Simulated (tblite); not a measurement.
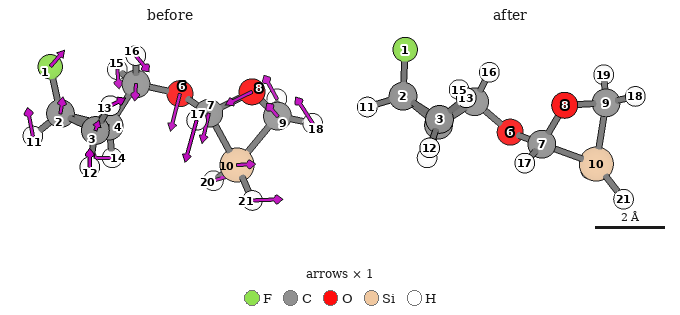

The structure of C$_{6}$H$_{11}$FO$_{2}$Si before (left) and after (right) a relaxation, at one scale. The purple arrows give the displacements, at their true length.

Style: ball-and-stick. Shown at a tilt.

The calculation used tblite 0.8.0, GFN2-xTB geometry optimisation, gas phase. 

> Describe what moved and what it gained.

An H atom moves most after the best rigid fit: 1.36 Å. Largest moves by element: H 1.36 Å, O 1.19 Å, C 0.95 Å, Si 0.68 Å, F 0.66 Å. Some distances before and after: C–Si 1.853 → 1.924 Å, C–Si 1.880 → 1.924 Å, C–O 1.376 → 1.417 Å, C–O 1.400 → 1.440 Å. Bond angles that change, for instance: Si–C–H 112.1° → 125.4°, O–C–H 120.2° → 110.9°, F–C–H 116.9° → 109.6°. Among other motions, torsion angles change about C–O by about 70°. The energy falls by 0.887 eV in 171 geometry steps. The run took 2.6 s on 1 thread of Arm Neoverse N1, on a shared host.
